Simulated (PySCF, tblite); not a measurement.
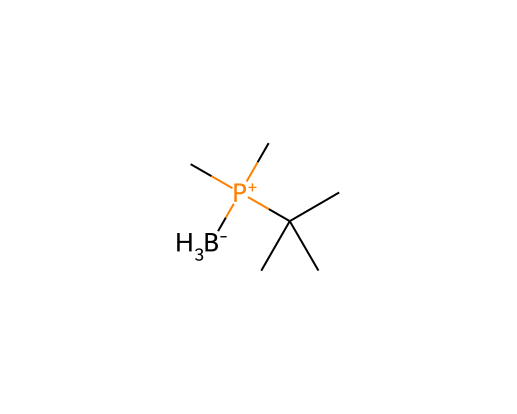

A structural formula.

Transcribe the drawing into SMILES.

[BH3-][P+](C)(C)C(C)(C)C

What is the molecular formula?

C6H18BP.

More results for the same structure follow; atom numbers are the same in all pictures, views and colours differ. The computed structure is the end point of a GFN2-xTB optimisation. A GFN2-xTB frequency run at this geometry shows a minimum.

**Shape**

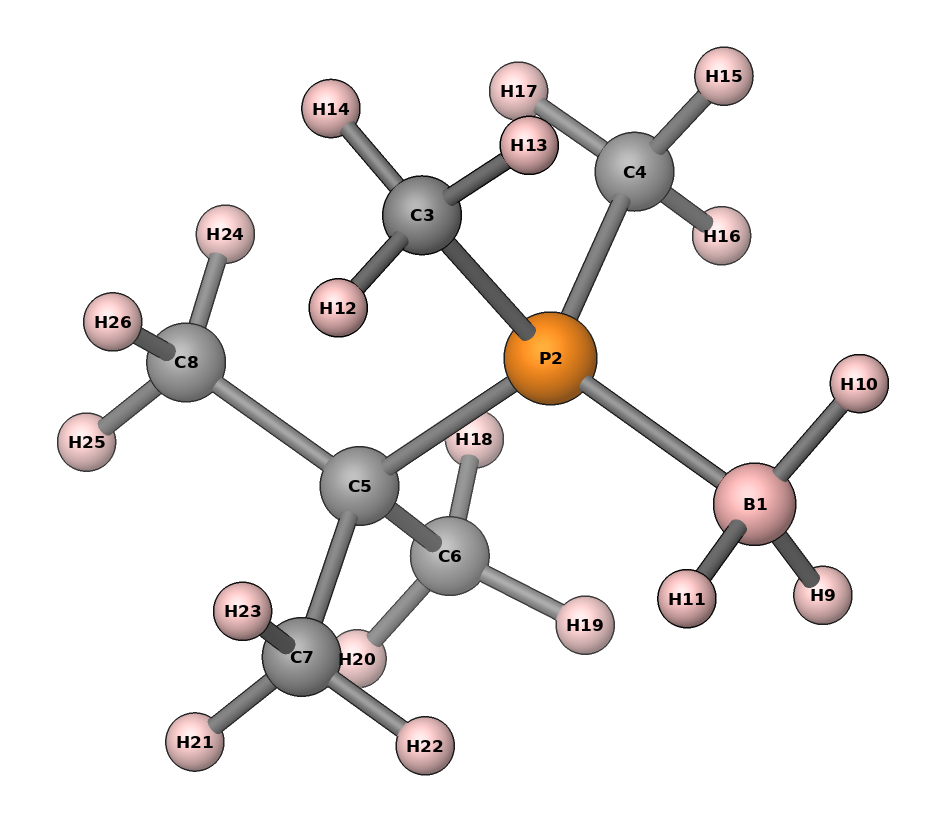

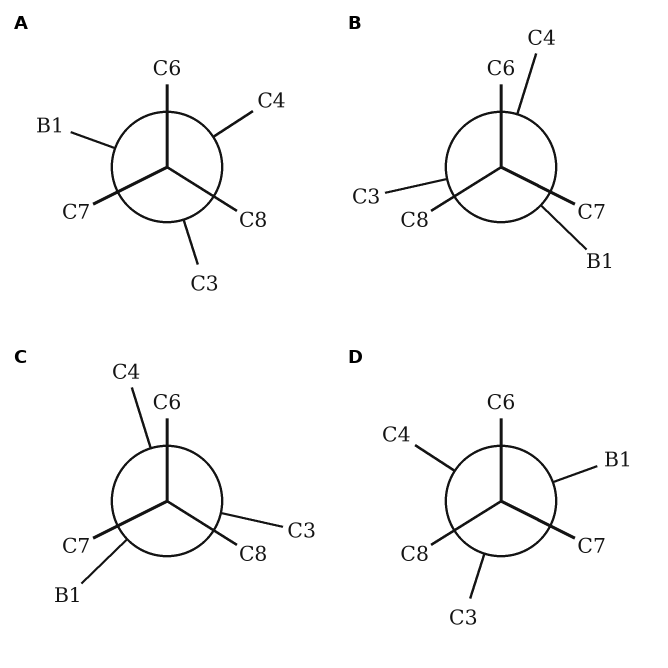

Depth is shown by fading: the farther an atom, the more it takes the colour of the background. Bonds that would overlap in a projection are set slightly apart. A GFN2-xTB frequency run at this geometry shows a minimum.

Which Newman projection shows the view along C5–P2, with C5 in front?

A. The torsion angle C6–C5–P2–C3 is 162°, antiperiplanar (anti).

**NMR shielding**

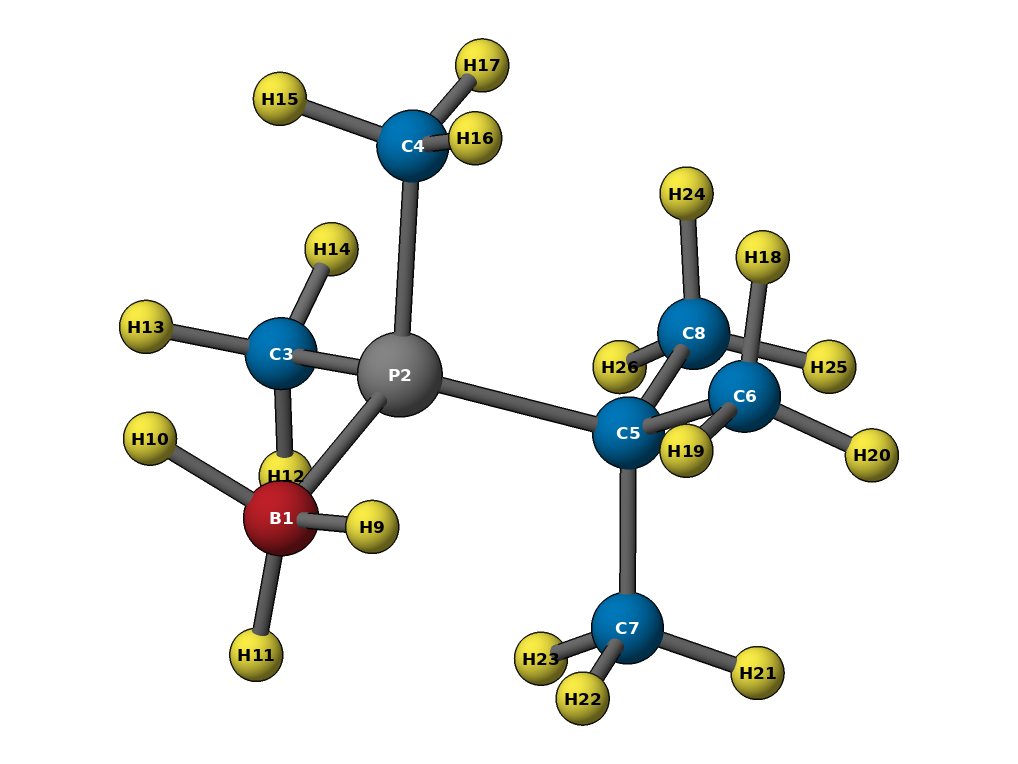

The questions are on isotropic NMR shieldings of the C atoms. A GFN2-xTB frequency run at this geometry shows a minimum. Level of theory: GIAO PBE0/pcSseg-1 NMR shielding, non-relativistic, gas phase (PySCF 2.14.0).

Which C atom is the most shielded (lowest chemical shift)?

C4 (175.7 ppm).

Which C atom is the least shielded (highest chemical shift)?

C5 (155.2 ppm).

How wide is the range of C shifts?

20.5 ppm.

Give the isotropic NMR shieldings of the C atoms atom by atom.

```csv
atom,σ (ppm)
C3,175.5
C4,175.7
C5,155.2
C6,160.6
C7,159.9
C8,161.1
```

**Quadrupole coupling**

A GFN2-xTB frequency run at this geometry shows a minimum. Electric field gradients from the ground-state density, PBE0/pcSseg-1 (PySCF 2.14.0), non-relativistic apart from any core potentials.

Give the largest field-gradient component, the quadrupole coupling constant and the asymmetry for 11B at B1 (Q = 40.59 mb).

```json
{"atom": "B1", "V_zz (a.u.)": "0.175", "e²qQ/h (MHz)": "1.67", "η": "0.07"}
```

**Electronic properties**

A GFN2-xTB frequency run at this geometry shows a minimum. Level of theory: PBE0/pcSseg-1, gas phase (PySCF 2.14.0).

Estimate the dipole moment.

5.07 D.

What is the LUMO energy (Kohn–Sham orbital)?

0.88 eV.

Give the HOMO energy (Kohn–Sham orbital) at this level.

−7.91 eV.

The geometry is semi-empirical. Around B, P such bond lengths and angles can be off by a tenth of an ångström or more and by several degrees, and values that hang on the shape move with them.

Wall time with 26 atoms in the input: PBE0/pcSseg-1 NMR shielding in PySCF, 50 s, on one thread of Arm Neoverse V1. Time covers all that its run computed. The hosts were shared with other jobs.
